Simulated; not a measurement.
**Single-point calculation, with input and output: MnCu**

The run: single-point calculation of MnCu (4 atoms in the cell). Method and program: DFT PBE, scalar-relativistic, plane waves, PAW, spin-polarised.

The structure was built on a prototype by a generator; it need not be a known phase. It belongs to a series of runs on one base structure; here: volume dafm0: 0.86 V/V0. Figures and captions count atoms from 1; the log counts them from 0 in places.

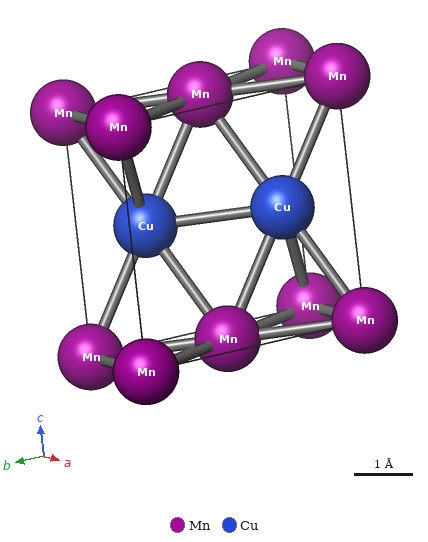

Fig. 1: The structure as given in the input (ball-and-stick view of the reduced cell, seen slightly off an axis). Near neighbours in the crystal (not all of them lie inside the picture): Mn has 6 Cu at 2.48 Å and 6 Mn at 2.43 Å; Cu has 6 Cu at 2.43 Å and 6 Mn at 2.48 Å.

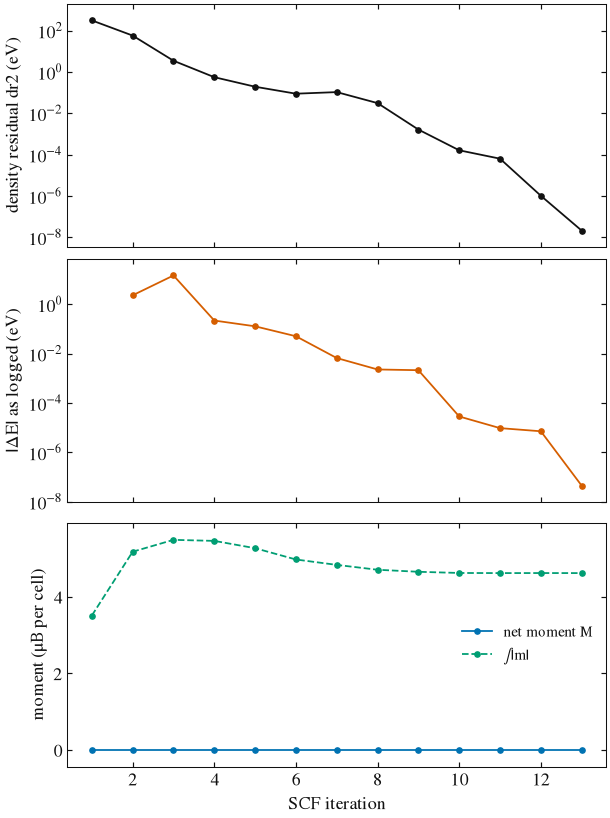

Fig. 2: Convergence of the self-consistent field: density residual dr2, size of the energy change and magnetic moment against the SCF iteration. The residual falls almost steadily, with no more than small rises. The net moment stays at 0.0 μB per cell.

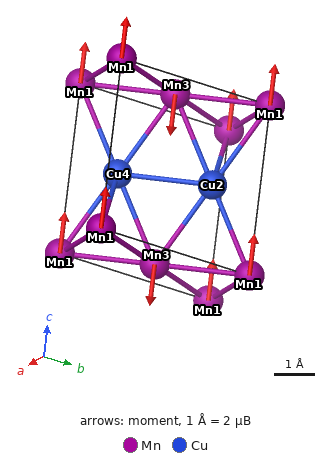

Fig. 3: Magnetic moments of the sites as red arrows (ball-and-stick view of the reduced cell, seen at an oblique angle; atoms are numbered from 1 in the order of the input); small moments hardly show. The run is collinear, so the axis drawn is arbitrary. Site moments: Mn1 (2.13 μB); Mn3 (−2.13 μB). They are counted near the atoms and needn't add up to the moment of the cell.

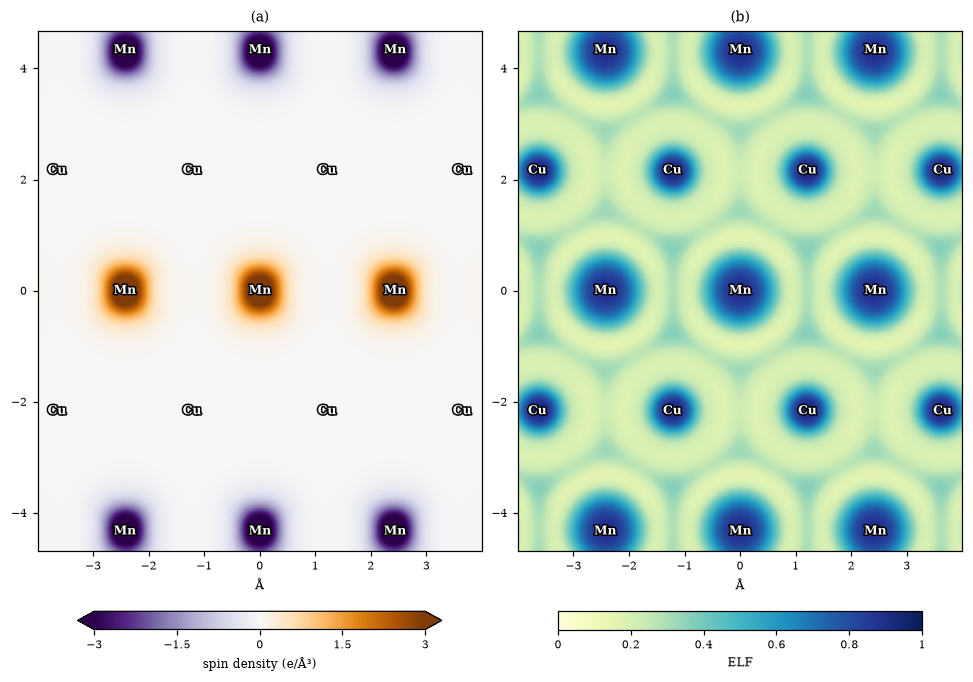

Fig. 4: (a) magnetisation density (up minus down); (b) ELF on the (101̄) plane of the conventional cell of the magnetic structure. The section cuts through Mn and Cu sites. Cu–Cu (2.43 Å): the ELF is about 0.20 at the midpoint (no shared electron pair). Mn–Mn (2.43 Å): the ELF is about 0.30 at the midpoint (no localised pair between them). Mn–Cu (2.48 Å): the ELF is about 0.25 at the midpoint (no localised pair between them). The strong features right at Mn and Cu lie inside the PAW spheres (semicore, d or f shells) and say nothing about bonding. The cell of the calculation (4 atoms) carries 0.0 μB net. In a PAW calculation such maps are meaningful between the atoms, not at the nuclei.

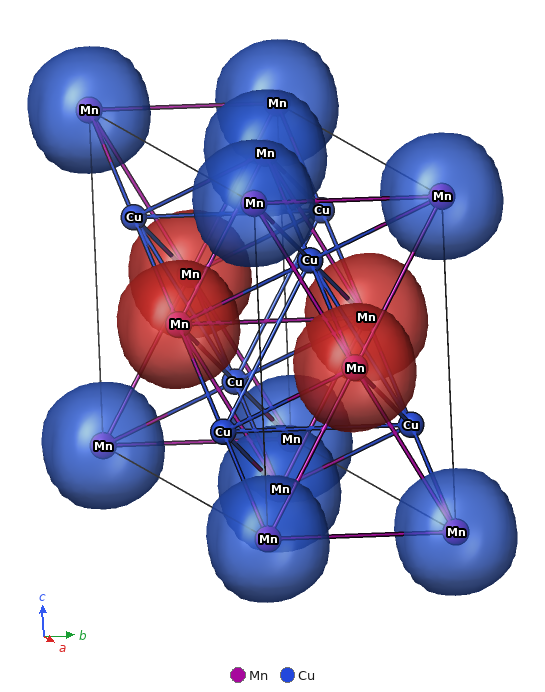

Fig. 5: Isosurfaces of the spin density (up minus down) at +0.2 (blue) and −0.2 e/Å³ (red), seen slightly off an axis. Sticks mark near contacts. The outline is the cell set on symmetry axes of the magnetic structure. The cell of the calculation (4 atoms) carries 0.0 μB net.

These pictures come from the run below.

**The input**
```yaml
crystal:
  lattice:
    - [1.7928016102, 1.7928016102, 3.5119323546]
    - [1.7928016102, 3.5119323546, 1.7928016102]
    - [7.0238647092, 3.5856032204, 3.5856032204]
  atoms:
    - { symbol: Mn, position: [1.0, 0.0, 1.0], spin: 4.0 }
    - { symbol: Cu, position: [0.5, 0.5, 0.25] }
    - { symbol: Mn, position: [1.0, 0.0, 0.5], spin: -4.0 }
    - { symbol: Cu, position: [0.5, 0.5, 0.75] }
basis:
  ecutwfc: 420
kpoints:
  mp_grid: { grid: [18, 18, 9] }
hamiltonian:
  xc: pbe
scf:
  occupations: { method: gaussian, width: 0.1 }
  lower_state_search: "off"
output:
  forces: true
  stress: true
  eigenvalues: true
  populations: true
  write_density: true
  write_potential: true
  elf: true
  volumetric_format: npy
magnetization:
  spin_polarized: true
```

Command:
```bash
dft run input.yaml --threads 1 --pin off --max-ram 2560MiB --backend cpu --events-out ev --progress --plain --runs-dir out
```

**What the program printed**
```
basis.fft_grid_basis auto: the FFT boxes are laid along the combinations [[1, -1, 0], [0, 1, 0], [-1, -1, 1]] of the cell's own vectors, 2.431, 4.332 and 4.211 Å long. The dense box has 18×30×30 points. Along the cell's own vectors, as sized, it would have 30×30×60, 3.33 times as many. Of the 4 symmetry operations that the crystal satisfies within crystal.symmetry.tolerance (time reversal apart; of a slab, those that keep its plane) the dense box along the cell's own vectors carries 4, and the one as laid loses 2 of those. basis.fft_grid_basis: typed keeps the cell's own vectors: state it where this run's energies or levels are differenced outside the engine with another run's, or held beside a run that keeps those vectors. Those combinations have planes normal to reciprocal vector 3, as the cell's own vectors have. Each planar average written beside output.write_density, output.write_potential has a row for each plane of the box: 30. The volumetric files lie along those combinations, not along the cell's own vectors: a cube or XSF file states them, and fields.json those of NumPy files.
Engine: dft, x86_64-unknown-linux-gnu
Pseudopotentials: kind: paw
Pseudopotential: Mn, paw, valence charge 15, recommended cutoff 420 eV (normal), Mn.paw
Pseudopotential: Cu, paw, valence charge 19, recommended cutoff 420 eV (normal), Cu.paw
Functional definition: PBE
  parameter kappa = 0.804
  parameter beta = 0.06672455060314922
  exchange = pbe_x(kappa = kappa, mu = beta*pi^2/3)
  correlation = pbe_c(beta = beta)
Crystal: 4 atoms, lattice volume = 41.952 Å³
Basis set: ecut = 420 eV, 805 PW (Γ), FFT grids on a1−a2, a2, −a1−a2+a3, exchange–correlation on 36×60×60 points (8 copies of the dense FFT grid, shifted against one another)
Bands: 46, of which v1, the nominal top of the filled ones, is band 34 counted from 1 (33 counted from 0)
Symmetry: 4 space group operations
Space group: C2/m (ITA 12), of the structure as read, at distance tolerance 3.5e-5 Å
Magnetic group: BNS 12.63 (UNI 70), of the structure as read, at distance tolerance 3.5e-5 Å
k-points: 775 of 2916
Non-local potential: Mn, projectors of the file, l = 0: 3, l = 1: 2, l = 2: 3, l = 3: 1
Non-local potential: Cu, projectors of the file, l = 0: 3, l = 1: 2, l = 2: 3, l = 3: 1
PAW form: soft (Blöchl's): semilocal exchange-correlation on the pseudo side does not see the compensation charge
PAW one-centre angular grid: Mn, 590 points (default); XC on 64 Gauss nodes
PAW one-centre angular grid: Cu, 590 points (default); XC on 64 Gauss nodes
Initial density: superposition of atomic densities (chi_scale 0.1, normalization cell)
Starting moments: Σ|m| = 8 μB on 2 of 4 sites
Starting magnetic order: antiferromagnet; a translation exchanges its spin sublattices: spin-degenerate at every k-point
Initial wavefunctions: pseudopotential atomic-orbital guess
Functional: x = pbe(κ = 0.804, μ = 0.2195149727645171), c = pbe(β = 0.06672455060314922)
SCF iter   1: F=—  HF=-21059.294039 eV  |F-HF|=—  |Δ(HF+E_count)|=         —  Δρ=4.53e-1 (↑4.53e-1 ↓4.53e-1)  dr2=3.08e2  dr2_m=9.16e0  M=0.000 μB ∫|m|=3.513 μB  β_m=0.30  ethr=3.10e-3  ⟨swp⟩=4.7  Hψ=113476  notcnv=0  defer=479
preconditioner: auto → Kerker (q_TF=auto, 2.957 Å⁻¹)  [metal: Δε(μ)=0.001 eV  Ē_g=9.518 eV  σ=0.100 eV  W_gap=0.00  n_scr=12 (ndim 8)  ℏωp=34.4 eV  f_vac=0.000  D(μ)=7.81/eV (n_scr^D=126)]
spin=Collinear: Kerker preconditioning applied to the charge; magnetization (m = ρ↑ − ρ↓) channel mixes plain (no charge-response kernel on spin).
SCF iter   2: F=—  HF=-21061.600977 eV  |F-HF|=—  |Δ(HF+E_count)|=    2.31e0  Δρ=2.58e-1 (↑2.58e-1 ↓2.58e-1)  dr2=5.68e1  dr2_m=5.08e0  M=0.000 μB ∫|m|=5.179 μB  β_m=0.30  ethr=3.10e-3  ⟨swp⟩=4.0  Hψ=99438  notcnv=0  defer=3213
Mixer restart at iter 2: flushing history
spin-set hold released at iteration 2 (the charge has settled, or the pull on large starting moments outlasts its swing): the magnetisation degrees of freedom join the quasi-Newton model from the next iteration; the mixer history was flushed
SCF iter   3: F=—  HF=-21046.872595 eV  |F-HF|=—  |Δ(HF+E_count)|=    1.47e1  Δρ=6.44e-2 (↑6.44e-2 ↓6.44e-2)  dr2=3.45e0  dr2_m=9.30e-1  M=0.000 μB ∫|m|=5.489 μB  β_m=0.29  ethr=3.10e-3  ⟨swp⟩=4.0  Hψ=96121  notcnv=0  defer=4106
SCF iter   4: F=—  HF=-21046.654009 eV  |F-HF|=—  |Δ(HF+E_count)|=   2.19e-1  Δρ=4.72e-2 (↑4.72e-2 ↓4.72e-2)  dr2=5.53e-1  dr2_m=5.98e-1  M=0.000 μB ∫|m|=5.462 μB  β_m=0.49  ethr=3.10e-3  ⟨swp⟩=2.4  Hψ=55813  notcnv=0  defer=4068
SCF iter   5: F=—  HF=-21046.782356 eV  |F-HF|=—  |Δ(HF+E_count)|=   1.28e-1  Δρ=2.97e-2 (↑2.97e-2 ↓2.97e-2)  dr2=1.91e-1  dr2_m=2.89e-1  M=0.000 μB ∫|m|=5.271 μB  β_m=0.61  ethr=8.13e-4  ⟨swp⟩=2.0  Hψ=60068  notcnv=0  defer=4088
SCF iter   6: F=—  HF=-21046.833001 eV  |F-HF|=—  |Δ(HF+E_count)|=   5.06e-2  Δρ=1.07e-2 (↑1.07e-2 ↓1.07e-2)  dr2=8.79e-2  dr2_m=3.17e-2  M=0.000 μB ∫|m|=4.976 μB  β_m=0.65  ethr=2.81e-4  ⟨swp⟩=2.9  Hψ=61948  notcnv=0  defer=4088
SCF iter   7: F=—  HF=-21046.839621 eV  |F-HF|=—  |Δ(HF+E_count)|=   6.62e-3  Δρ=1.09e-2 (↑1.09e-2 ↓1.09e-2)  dr2=1.05e-1  dr2_m=1.62e-2  M=0.000 μB ∫|m|=4.835 μB  β_m=0.82  ethr=1.29e-4  ⟨swp⟩=2.0  Hψ=53012  notcnv=0  defer=4082
SCF iter   8: F=—  HF=-21046.841905 eV  |F-HF|=—  |Δ(HF+E_count)|=   2.28e-3  Δρ=5.20e-3 (↑5.20e-3 ↓5.20e-3)  dr2=3.08e-2  dr2_m=2.10e-3  M=0.000 μB ∫|m|=4.708 μB  β_m=0.91  ethr=1.29e-4  ⟨swp⟩=2.5  Hψ=46136  notcnv=0  defer=4088
SCF iter   9: F=—  HF=-21046.839776 eV  |F-HF|=—  |Δ(HF+E_count)|=   2.13e-3  Δρ=1.34e-3 (↑1.34e-3 ↓1.34e-3)  dr2=1.62e-3  dr2_m=2.78e-4  M=0.000 μB ∫|m|=4.655 μB  β_m=0.96  ethr=4.52e-5  ⟨swp⟩=1.0  Hψ=33588  notcnv=0  defer=4053
SCF iter  10: F=—  HF=-21046.839748 eV  |F-HF|=—  |Δ(HF+E_count)|=   2.84e-5  Δρ=3.34e-4 (↑3.34e-4 ↓3.34e-4)  dr2=1.61e-4  dr2_m=1.03e-6  M=0.000 μB ∫|m|=4.624 μB  β_m=0.98  ethr=2.38e-6  ⟨swp⟩=2.0  Hψ=44437  notcnv=0  defer=4051
SCF iter  11: F=—  HF=-21046.839738 eV  |F-HF|=—  |Δ(HF+E_count)|=   9.57e-6  Δρ=1.94e-4 (↑1.94e-4 ↓1.94e-4)  dr2=6.33e-5  dr2_m=1.35e-7  M=0.000 μB ∫|m|=4.621 μB  β_m=0.80  ethr=2.37e-7  ⟨swp⟩=1.1  Hψ=32174  notcnv=0  defer=4051
SCF iter  12: F=—  HF=-21046.839731 eV  |F-HF|=—  |Δ(HF+E_count)|=   7.14e-6  Δρ=3.67e-5 (↑3.67e-5 ↓3.67e-5)  dr2=1.02e-6  dr2_m=1.89e-7  M=0.000 μB ∫|m|=4.622 μB  β_m=0.80  ethr=9.30e-8  ⟨swp⟩=1.7  Hψ=36650  notcnv=0  defer=4051
SCF iter  13: F=-21046.839731 eV  HF=-21046.839731 eV  |F-HF|=7.08e-9  |Δ(HF+E_count)|=   4.47e-8  Δρ=4.75e-6 (↑4.75e-6 ↓4.75e-6)  dr2=2.11e-8  dr2_m=1.45e-9  M=0.000 μB ∫|m|=4.621 μB  ethr=1.47e-10  ⟨swp⟩=12.8  Hψ=274454  notcnv=0
SCF 1 converged in 13 iterations: F = -21046.839731 eV  dr2 = 2.11e-8
  greatest PAW one-centre occupation: 1.000 electrons in one spin orbital (limit 2), on the Mn atom at site 2 (counted from 0), in its partial waves of l = 1
SCF converged after 13 iterations
Magnetization: 0.0000 μB (34.0000 up, 34.0000 down)
Absolute magnetization: 4.6599 μB (∫|ρ↑−ρ↓|, with the PAW one-centre terms)
Spin contamination: 1.9066 ħ² per cell (⟨S²⟩ above its minimum at these occupations)
Per-site moments (μB) at R_I (Å): [(2.128991102648093, 1.0028774308670017), (-2.528134920656676e-15, 1.0028774308670017), (-2.128991102648093, 1.0028774308670017), (2.571078244216332e-15, 1.0028774308670017)]
Free energy (F): -21046.839731 eV
Harris-Foulkes:  -21046.839731 eV  (|F-HF|=7.08e-9)
Internal energy: -21046.824949 eV  (E = F + TS)
E sigma→0 (E₀):  -21046.832340 eV
Entropy (-TS):   -0.014782 eV (-3.696 meV/atom)
Fermi energy:    20.371861 eV
--- Per-component energies (eV) ---
  E_band       = -918.192107
  E_kinetic    = 1221.098951
  E_local      = -10934.082273  (includes V_loc(G=0)·N_el)
  E_nonlocal   = 1251.475574
  E_hartree    = 4777.314469
  E_xc         = -413.929232
  E_vxc        = -532.298303  (∫ρ·V_xc dr)
  E_paw        = -5913.958506  (= ΣΔE_a)
  E_vpaw       = -1479.004193  (= ΣTr[D̂ρ^β])
  E_aug_tail   = 0.000511  (compensation charges beyond the density's cutoff)
  E_ewald      = -11034.744442
  E_smearing   = -0.014782  (= −TS)
  E_closure    = -0.000000  (closes the sum)
  Σ components = -21046.839731   (vs F -21046.839731, Δ=0.00e0)
--- Forces (eV/Å), atoms counted from 1 ---
  atom   1  Mn     0.00000000    -0.00000000     0.00000000
  atom   2  Cu    -0.00000000     0.00000000     0.00000000
  atom   3  Mn     0.00000000     0.00000000     0.00000000
  atom   4  Cu     0.00000000    -0.00000000    -0.00000000
  max |Σ_I F_I| component: 0.00e0 eV/Å
--- Stress (GPa, compression-positive) ---
       27.814846       2.257215       2.257215
        2.257226      31.273293      -1.600779
        2.257226      -1.600779      31.273293
  P = ⅓ Tr σ = 30.1205 GPa (301.205 kbar)
--- Band table (eV; the first three rows and the last of 1550) ---
  k-point 0 ↑: bands = ["-92.7998", "-92.7815", "-59.8242", "-57.4553", "-50.2319", "-50.2131", "-50.2042", "-50.0704", "-50.0604", "-50.0345", "-28.7338", "-28.7005", "-28.1125", "-26.3230", "-26.1885", "-25.9556", "10.6521", "14.8161", "15.1419", "15.7977", "16.1664", "16.7132", "16.8842", "16.9009", "16.9381", "17.5027", "17.5027", "17.6141", "17.6668", "18.5643", "18.9089", "19.3199", "19.4226", "19.8792", "19.8891", "21.5722", "22.2610", "22.3948", "22.8688", "24.1680", "26.9265", "28.4326", "30.4599", "34.2682", "36.2607", "38.3620"]
  k-point 1 ↑: bands = ["-92.7993", "-92.7820", "-59.8240", "-57.4555", "-50.2313", "-50.2136", "-50.2000", "-50.0693", "-50.0647", "-50.0355", "-28.7327", "-28.6960", "-28.1122", "-26.3297", "-26.1887", "-25.9560", "10.7706", "14.8895", "15.0875", "15.8078", "16.0839", "16.7271", "16.8951", "16.9272", "16.9552", "17.5009", "17.5062", "17.5742", "17.6155", "18.5017", "18.7265", "19.2659", "19.4707", "19.8458", "19.9054", "21.6405", "21.8980", "22.3880", "22.7827", "25.0120", "26.9560", "27.8126", "31.2834", "33.3544", "37.3738", "38.4720"]
  k-point 2 ↑: bands = ["-92.7977", "-92.7836", "-59.8236", "-57.4562", "-50.2297", "-50.2152", "-50.1876", "-50.0773", "-50.0662", "-50.0387", "-28.7307", "-28.6834", "-28.1114", "-26.3467", "-26.1891", "-25.9571", "11.1205", "14.8086", "15.0959", "15.8426", "15.9460", "16.7059", "16.8854", "16.9857", "17.0521", "17.2346", "17.5162", "17.6176", "17.6402", "18.3297", "18.4208", "19.1043", "19.6040", "19.7228", "19.9458", "21.0533", "22.3666", "22.3950", "22.5574", "26.0336", "27.0708", "27.3897", "31.7002", "33.2760", "38.8083", "39.0802"]
  k-point 774 ↓: bands = ["-92.7923", "-92.7891", "-59.8228", "-57.4576", "-50.2234", "-50.2204", "-50.1453", "-50.1202", "-50.0556", "-50.0493", "-28.7303", "-28.6571", "-28.1099", "-26.3788", "-26.1918", "-25.9591", "13.5667", "14.0884", "14.7963", "15.1345", "15.8613", "16.1924", "16.5413", "16.7089", "17.3229", "17.4372", "17.5466", "17.6138", "17.8440", "17.8498", "18.4222", "19.4448", "19.6574", "19.8570", "20.1311", "20.2062", "20.8978", "21.9518", "21.9744", "22.4776", "32.5718", "33.9516", "34.2181", "35.0457", "36.9845", "37.6564"]
--- Löwdin populations: 4 sites ---
  site symbol       q [e]    m [muB]
     0     Mn     14.9330     2.3422
     1     Cu     18.6847    -0.0000
     2     Mn     14.9330    -2.3422
     3     Cu     18.6847    -0.0000
  spilling = 0.011245 (of n_electrons = 68.000000)
```

**File populations.tsv**
```
# site	symbol	l	j	q_up	q_dn
# orbitals = lowdin
# n_electrons = 68.000000
# spilling = 0.011245
0	Mn	0_3S	-	0.998851	0.998987
0	Mn	0_4S	-	0.491536	0.441102
0	Mn	1_3P	-	2.997524	2.997609
0	Mn	2_3D	-	4.149680	1.857732
1	Cu	0_3S	-	0.996926	0.996926
1	Cu	0_4S	-	0.501730	0.501730
1	Cu	1_3P	-	2.999158	2.999158
1	Cu	2_3D	-	4.844513	4.844513
2	Mn	0_3S	-	0.998987	0.998851
2	Mn	0_4S	-	0.441102	0.491536
2	Mn	1_3P	-	2.997609	2.997524
2	Mn	2_3D	-	1.857732	4.149680
3	Cu	0_3S	-	0.996926	0.996926
3	Cu	0_4S	-	0.501730	0.501730
3	Cu	1_3P	-	2.999158	2.999158
3	Cu	2_3D	-	4.844513	4.844513
```

**Results in brief**

| quantity | value |
| --- | --- |
| outcome | converged |
| space group (tolerance 0.01 Å) | R-3m (166) |
| electrons treated | 68 |
| free energy | −21046.8397 eV |
| Fermi energy | 20.372 eV |
| gap on the k-point mesh | none (metallic) |
| net moment of the cell | 0.00 μB |
| integrated absolute moment | 4.66 μB |
| pressure | 30.12 GPa |
| largest force (length of the vector) | under 0.001 eV/Å |
| hardware | 1 thread of Intel Xeon @ 2.70GHz, 189 GiB of memory available, shared host |
| wall time | 2.7 min |
| peak memory | 1.7 GiB |

**Remarks**

The cell is under a pressure of 30 GPa at this level, so it is not at its equilibrium volume.
